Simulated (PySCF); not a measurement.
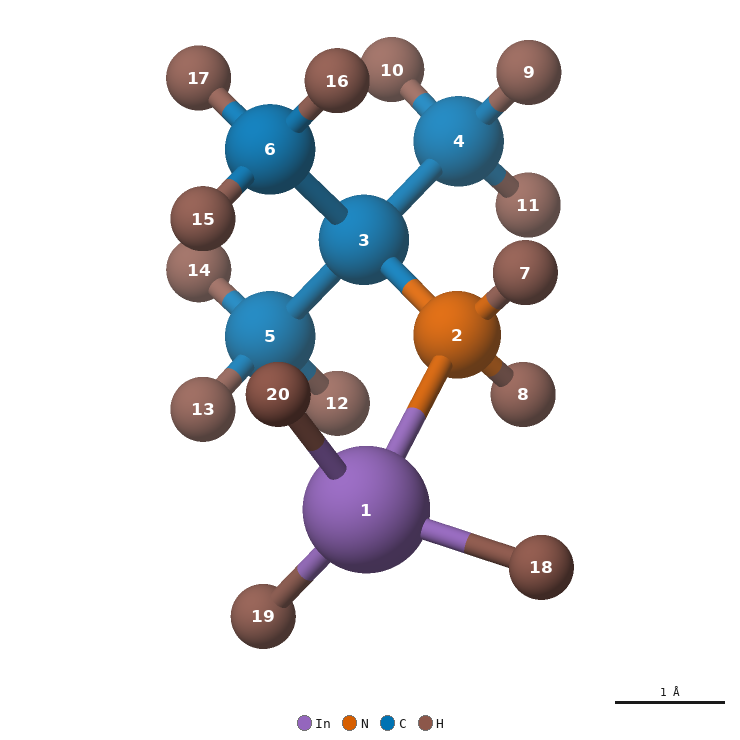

The computed structure is the end point of a PBE0-D3(BJ)/def2-SVP optimisation. No frequency run is at hand to confirm it as a minimum.

Q: What is the geometry at C6?

A: C6 has 4 neighbours (C3 at 1.52, H15 at 1.10, H16 at 1.10, H17 at 1.10 Å); the arrangement is tetrahedral.

Q: How are the neighbours of atom 5 arranged?

A: C5 has 4 neighbours (C3 at 1.52, H12 at 1.10, H13 at 1.10, H14 at 1.10 Å); the arrangement is tetrahedral.

Q: How are the neighbours of atom 4 arranged?

A: C4 has 4 neighbours (C3 at 1.53, H9 at 1.10, H10 at 1.10, H11 at 1.10 Å); the arrangement is tetrahedral.

Q: How are the neighbours of atom 3 arranged?

A: C3 has 4 neighbours (N2 at 1.48, C4 at 1.53, C5 at 1.52, C6 at 1.52 Å); the arrangement is tetrahedral.

Q: Which bond is the longest?

A: In1–N2, 2.401 Å.

Q: What is the dihedral angle In1–N2–C3–C6?

A: 59° in size, that is gauche.

Run time: the PBE0-D3(BJ)/def2-SVP geometry optimisation behind this (20 atoms in its input) needed 1.8 min of wall time on one thread of Arm Neoverse V1, with a peak memory of 0.72 GiB. The host was shared, so the time is rough.
